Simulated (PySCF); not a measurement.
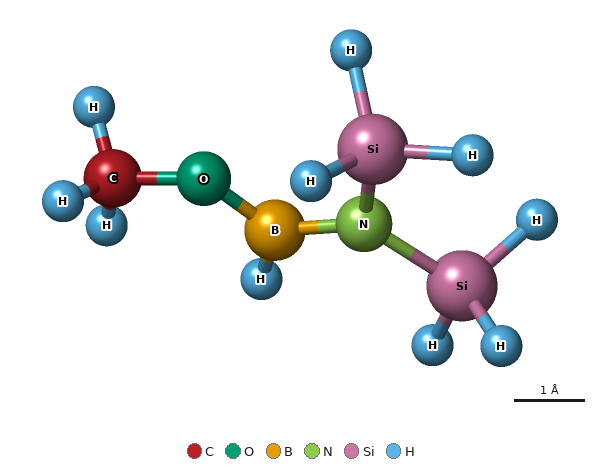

*The structure as given in the input (ball-and-stick view, seen at a tilt).*

Run report: CH₁₀BNOSi₂, NMR shielding calculation

The run: NMR shielding calculation of CH₁₀BNOSi₂, SMILES COBN([SiH3])[SiH3]. Method and program: GIAO PBE0/pcSseg-1 NMR shielding, non-relativistic, gas phase (PySCF 2.14.0).

The geometry comes from this level: PBE0-D3(BJ)/ma-def2-SVP. Figures and captions count atoms from 1; the log counts them from 0 in places.

Output
```
coarse grid: 13768 points
cycle   1  E = -777.3961090017  dE =  2.999e-01  |g| = 6.385e-01  |ddm| = 3.393e+00
cycle   2  E = -777.2878040829  dE =  1.083e-01  |g| = 9.818e-01  |ddm| = 1.239e+00
cycle   3  E = -777.4734150663  dE = -1.856e-01  |g| = 6.545e-02  |ddm| = 8.363e-01
cycle   4  E = -777.4740094728  dE = -5.944e-04  |g| = 3.283e-02  |ddm| = 5.967e-02
cycle   5  E = -777.4741913633  dE = -1.819e-04  |g| = 1.232e-02  |ddm| = 2.789e-02
cycle   6  E = -777.4742220188  dE = -3.066e-05  |g| = 2.272e-03  |ddm| = 1.035e-02
cycle   7  E = -777.4742233071  dE = -1.288e-06  |g| = 3.035e-04  |ddm| = 2.377e-03
final grid: 122192 points
cycle   8  E = -777.5150121407  dE = -1.886e-05  |g| = 9.117e-03  |ddm| = 1.654e-02
cycle   9  E = -777.5149918061  dE =  2.033e-05  |g| = 1.394e-02  |ddm| = 1.278e-02
cycle  10  E = -777.5150276295  dE = -3.582e-05  |g| = 1.400e-03  |ddm| = 8.246e-03
cycle  11  E = -777.5150280836  dE = -4.541e-07  |g| = 1.482e-04  |ddm| = 1.148e-03
cycle  12  E = -777.5150280877  dE = -4.107e-09  |g| = 5.494e-05  |ddm| = 1.423e-04
cycle  13  E = -777.5150280883  dE = -6.016e-10  |g| = 2.367e-05  |ddm| = 6.975e-05
```

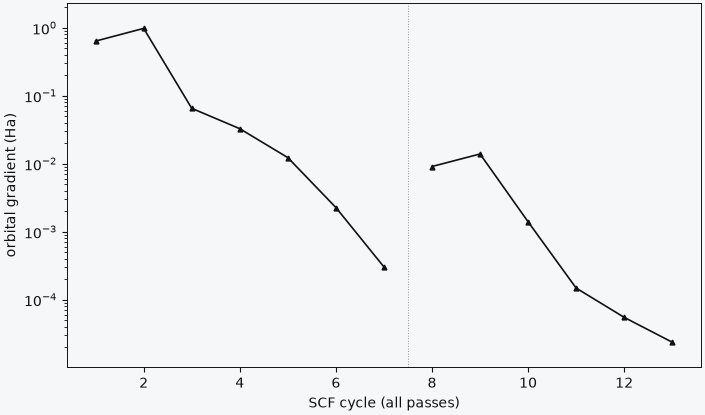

*Convergence of the self-consistent field: orbital gradient against the SCF cycle. The dotted line marks the change from a coarse to the final integration grid.*

The first 7 cycles use a coarse grid, the final grid takes over at cycle 8, and the field converges after 13 cycles in all.

```
converged SCF energy = -777.5150280883

GIAO shielding tensors (ppm)
atom      isotropic    diamagn.    paramagn.     s11        s22        s33       span
  0 C      126.032     240.717    -114.684     95.934     99.543    182.620     86.686
  1 O      202.363     401.421    -199.058     34.378    246.147    326.562    292.184
  2 B       69.583     199.176    -129.593     49.422     77.084     82.243     32.821
  3 N      206.320     331.759    -125.439    113.565    249.348    256.047    142.482
  4 Si     394.786     879.269    -484.483    354.482    367.453    462.422    107.941
  5 Si     405.231     880.234    -475.003    369.083    385.075    461.533     92.450
  6 H       27.383      28.021      -0.638     24.145     25.811     32.194      8.049
  7 H       27.377      27.503      -0.125     23.396     25.206     33.531     10.135
  8 H       27.378      27.517      -0.139     23.397     25.217     33.519     10.122
  9 H       26.814      32.893      -6.079     24.204     27.677     28.563      4.359
 10 H       26.624      28.554      -1.929     23.193     24.929     31.751      8.559
 11 H       26.471      28.933      -2.462     23.290     25.329     30.793      7.503
 12 H       26.629      28.524      -1.894     23.176     24.849     31.864      8.687
 13 H       26.600      29.813      -3.213     23.319     24.898     31.583      8.264
 14 H       26.607      29.822      -3.215     23.334     24.860     31.628      8.294
 15 H       26.873      29.209      -2.336     23.280     26.171     31.168      7.888
```

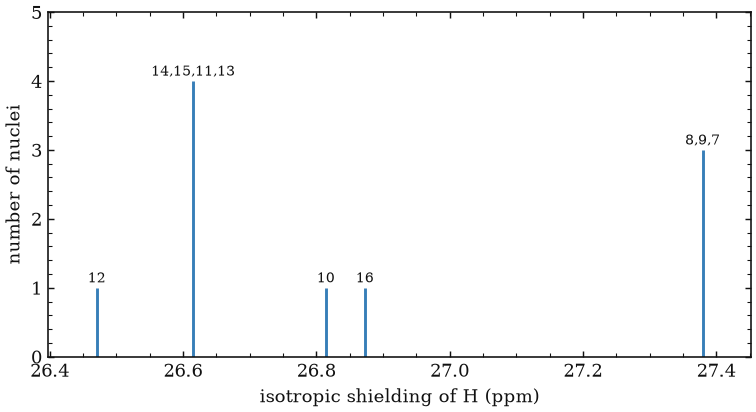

*Isotropic shieldings of the hydrogen nuclei in this fixed geometry, labelled by atom number; shielding grows to the right, so chemical shift grows to the left.*

The least shielded is H12 (26.5 ppm), the most shielded H7 (27.4 ppm).

This output came from the following input.

The input
```
{"job": {"kind": "nmr", "xc": "PBE0", "basis": "pcSseg-1", "pop": false}, "charge": 0, "multiplicity": 1}
C      2.854533    -0.235497     0.247880
O      1.513067     0.170606     0.305616
B      0.489802    -0.547362    -0.235520
N     -0.826414    -0.018360    -0.103337
Si    -2.236968    -0.854579    -0.741982
Si    -0.996154     1.522267     0.755248
H      2.966694    -1.187838    -0.296359
H      3.246339    -0.361002     1.269268
H      3.451484     0.537496    -0.260455
H      0.714497    -1.595236    -0.803879
H     -2.982604     0.032254    -1.685449
H     -1.781687    -2.081050    -1.455950
H     -3.167284    -1.234110     0.364590
H     -0.524042     1.419861     2.165194
H     -0.274396     2.621130     0.052959
H     -2.460692     1.829294     0.757614
```

The first line tells a small driver script what to run in PySCF; the rest is the geometry in Å.

Launch command:
```bash
OMP_NUM_THREADS=1 python <driver script> task.json out
```

Summary

- outcome: converged
- total energy: −777.515028 hartree
- HOMO: −7.70 eV
- LUMO: 0.41 eV
- dipole moment: 1.41 D
- isotropic shielding, C: 126.0 ppm
- isotropic shielding, O: 202.4 ppm
- isotropic shielding, B: 69.6 ppm
- isotropic shielding, N: 206.3 ppm
- isotropic shielding, Si: 394.8 to 405.2 ppm
- hardware: 1 CPU thread, shared host
- wall time: 8 s
- peak memory: 1 GiB

Hardware used: one thread of AMD EPYC 9R45. The machine was shared with other jobs.
